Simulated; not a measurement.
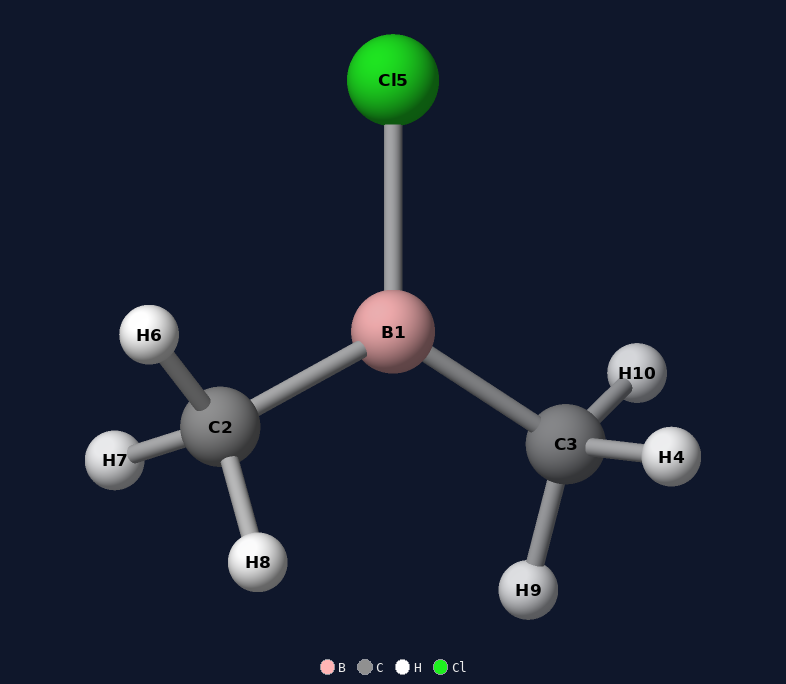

Numbered structure. Computed geometry: PBE0-D4/def2-TZVP optimisation.

What are the angles C2–B1–C3, C2–B1–Cl5, B1–C2–H7, B1–C2–H8, B1–C2–H6?

```tsv
angle	degrees
C2–B1–C3	123.9
C2–B1–Cl5	118.0
B1–C2–H7	107.0
B1–C2–H8	112.6
B1–C2–H6	114.0
```

Cost: the PBE0-D4/def2-TZVP run behind this (10 atoms in its input) took 66 s of wall time on 4 threads of Arm Neoverse V1. The host was shared with other jobs. The program was a development build.
